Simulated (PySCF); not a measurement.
**NMR shielding calculation, with input and output: C$_{6}$H$_{13}$BO$_{3}$**

- system: C$_{6}$H$_{13}$BO$_{3}$
- method: GIAO KT2/6-31G* NMR shielding, non-relativistic, gas phase (PySCF 2.14.0)

The geometry comes from this level: GFN2-xTB. Figures and captions count atoms from 1; the log counts them from 0 in places.

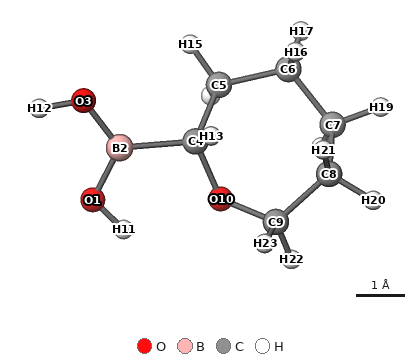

Fig. 1: The structure (ball-and-stick view, seen at a tilt; atoms are numbered from 1 in the order of the input).

Input
```
{"job": {"xc": "KT2", "basis": "6-31G*", "kind": "nmr", "pop": true}, "charge": 0, "multiplicity": 1}
O      3.101989    -1.211037     0.267649
B      2.522494    -0.098035    -0.236154
O      3.278469     0.911906    -0.706771
C      0.908546     0.023272    -0.279192
C      0.407600     1.209516     0.561178
C     -1.071126     1.538010     0.368123
C     -1.999681     0.345202     0.600021
C     -1.926527    -0.681904    -0.531114
C     -0.787844    -1.697102    -0.357479
O      0.385644    -1.208639     0.243866
H      2.454223    -1.849783     0.576001
H      4.221665     0.753065    -0.639724
H      0.573389     0.153742    -1.315899
H      0.591374     0.966257     1.609684
H      1.010437     2.081578     0.304651
H     -1.229578     1.920955    -0.643343
H     -1.337838     2.335211     1.066486
H     -1.749396    -0.136212     1.546897
H     -3.025473     0.714621     0.670756
H     -2.858973    -1.247708    -0.583469
H     -1.814449    -0.154576    -1.480828
H     -1.108849    -2.503613     0.309379
H     -0.550847    -2.137742    -1.340641
```

The first line tells a small driver script what to run in PySCF; the rest is the geometry in Å.

Hardware: 1 CPU thread, shared host.

Launch command:
```bash
OMP_NUM_THREADS=1 python <driver script> task.json out
```

Output
```
coarse grid: 18920 points
cycle   1  E = -494.8159143151  dE =  1.247e+00  |g| = 1.208e+00  |ddm| = 4.319e+00
cycle   2  E = -494.2508159474  dE =  5.651e-01  |g| = 2.050e+00  |ddm| = 3.160e+00
cycle   3  E = -495.1095647813  dE = -8.587e-01  |g| = 1.988e-01  |ddm| = 2.227e+00
cycle   4  E = -495.1173722398  dE = -7.807e-03  |g| = 8.768e-02  |ddm| = 2.804e-01
cycle   5  E = -495.1188272016  dE = -1.455e-03  |g| = 3.011e-02  |ddm| = 1.022e-01
cycle   6  E = -495.1190023786  dE = -1.752e-04  |g| = 8.058e-03  |ddm| = 3.430e-02
cycle   7  E = -495.1190162854  dE = -1.391e-05  |g| = 2.277e-03  |ddm| = 1.020e-02
cycle   8  E = -495.1190173733  dE = -1.088e-06  |g| = 6.001e-04  |ddm| = 2.402e-03
final grid: 181920 points
cycle   9  E = -494.9478396844  dE = -2.275e-04  |g| = 1.315e-02  |ddm| = 6.713e-02
cycle  10  E = -494.9477746344  dE =  6.505e-05  |g| = 2.151e-02  |ddm| = 3.601e-02
cycle  11  E = -494.9478781671  dE = -1.035e-04  |g| = 2.116e-03  |ddm| = 2.351e-02
cycle  12  E = -494.9478790844  dE = -9.173e-07  |g| = 4.517e-04  |ddm| = 2.348e-03
cycle  13  E = -494.9478791250  dE = -4.060e-08  |g| = 1.258e-04  |ddm| = 4.964e-04
cycle  14  E = -494.9478791284  dE = -3.429e-09  |g| = 4.285e-05  |ddm| = 1.601e-04
cycle  15  E = -494.9478791288  dE = -3.583e-10  |g| = 1.361e-05  |ddm| = 4.489e-05
```

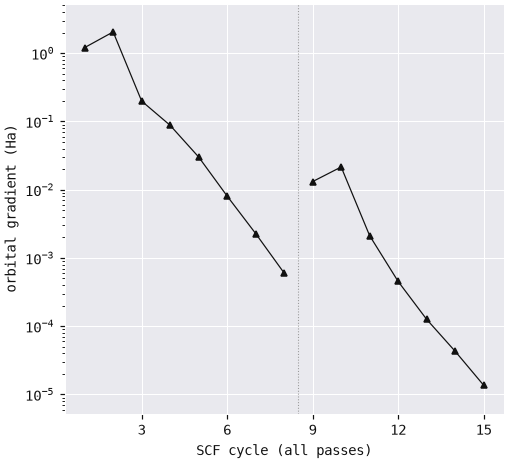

Fig. 2: Convergence of the self-consistent field: orbital gradient against the SCF cycle. The dotted line marks the change from a coarse to the final integration grid. The first 8 cycles use a coarse grid, the final grid takes over at cycle 9, and the field converges after 15 cycles in all.

```
converged SCF energy = -494.9478791288

GIAO shielding tensors (ppm)
atom      isotropic    diamagn.    paramagn.     s11        s22        s33       span
  0 O      219.060     395.339    -176.278     97.442    249.296    310.443    213.001
  1 B       89.658     202.325    -112.666     80.011     83.666    105.298     25.287
  2 O      240.094     382.349    -142.255    153.126    269.459    297.697    144.571
  3 C      127.130     248.181    -121.051     94.828    119.033    167.531     72.703
  4 C      159.042     246.703     -87.661    149.684    160.027    167.414     17.730
  5 C      159.589     244.169     -84.580    152.371    162.774    163.622     11.250
  6 C      167.991     244.357     -76.367    158.664    169.832    175.476     16.812
  7 C      161.389     247.382     -85.992    147.466    157.511    179.191     31.725
  8 C      126.716     241.019    -114.302     97.239    115.608    167.303     70.064
  9 O      283.662     393.674    -110.012    255.156    278.775    317.055     61.899
 10 H       27.189      32.138      -4.950     19.530     28.861     33.175     13.646
 11 H       28.873      25.034       3.839     23.667     24.346     38.604     14.937
 12 H       28.865      32.951      -4.086     26.922     27.226     32.448      5.526
 13 H       30.700      31.807      -1.107     26.521     30.649     34.930      8.408
 14 H       30.252      31.195      -0.943     24.519     30.735     35.502     10.983
 15 H       30.968      30.912       0.057     27.118     29.799     35.989      8.871
 16 H       30.150      29.711       0.438     25.254     29.024     36.170     10.916
 17 H       30.467      30.615      -0.148     28.000     28.568     34.835      6.835
 18 H       30.484      29.530       0.953     24.543     29.497     37.411     12.867
 19 H       30.433      30.002       0.431     25.811     28.933     36.556     10.745
 20 H       30.412      31.503      -1.091     28.031     28.895     34.310      6.279
 21 H       28.365      29.924      -1.559     22.840     27.965     34.289     11.449
 22 H       28.164      29.435      -1.271     22.837     28.594     33.059     10.222
```

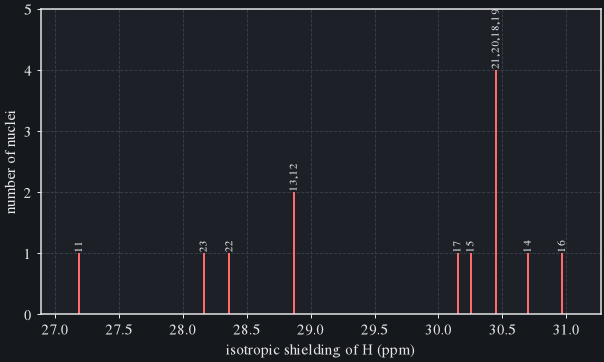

Fig. 3: Isotropic shieldings of the hydrogen nuclei in this fixed geometry, labelled by atom number; shielding grows to the right, so chemical shift grows to the left. The least shielded is H11 (27.2 ppm), the most shielded H16 (31.0 ppm).

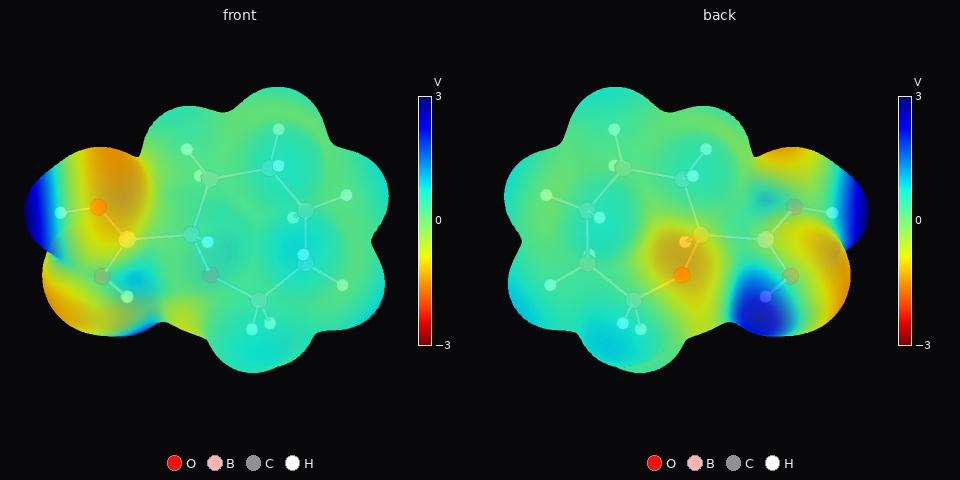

Fig. 4: The electrostatic potential painted on the density surface at 0.004 e/bohr³, seen at a tilt and from behind; the colour scale runs from red (negative) to blue (positive). Its dipole moment is 0.80 D.

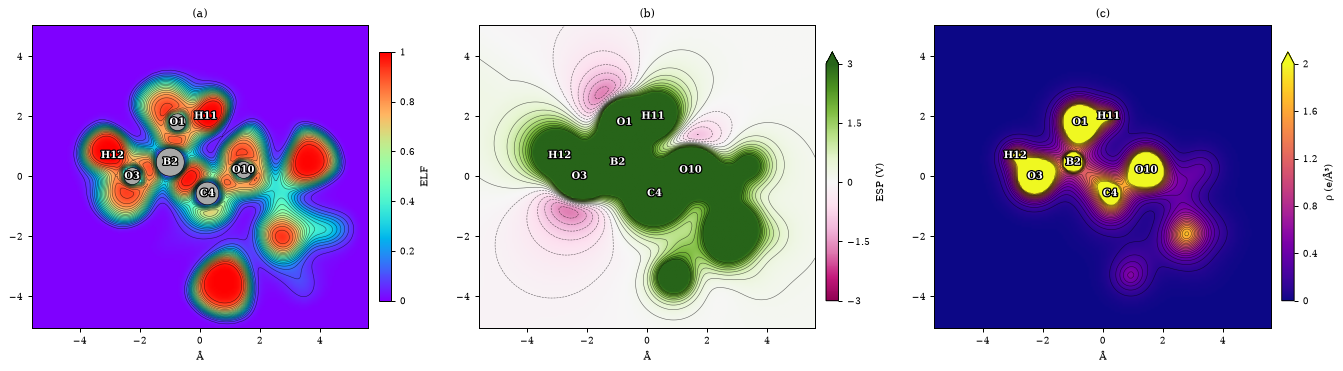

Fig. 5: (a) electron localisation function; (b) electrostatic potential; (c) total electron density on the plane of atoms B2, O1 and H11. Grey discs, where drawn, cover atomic cores. Atoms in the plane: O, B, C and H. B–O (1.35 Å): ρ is about 2.2 e/Å³ halfway; the ELF peaks at about 0.90 between the atoms (a polar covalent bond). O–H (0.96 Å): ρ at the midpoint is about 3.7 e/Å³, with its minimum of 2.4 e/Å³ about 0.8 Å from O; the ELF climbs to about 1 towards the hydrogen, as it does in any bond to H; a covalent bond by its length.

Results in brief

- outcome: converged
- total energy: −494.947879 hartree
- HOMO: −5.45 eV
- LUMO: 0.81 eV
- dipole moment: 0.80 D
- isotropic shielding, O: 219.1 to 283.7 ppm
- isotropic shielding, B: 89.7 ppm
- isotropic shielding, C: 126.7 to 168.0 ppm
- isotropic shielding, H: 27.2 to 31.0 ppm
- wall time: 48 s
- peak memory: 0.81 GiB

Hardware used: one thread of Intel Xeon Platinum 8581C. The machine was shared with other jobs.
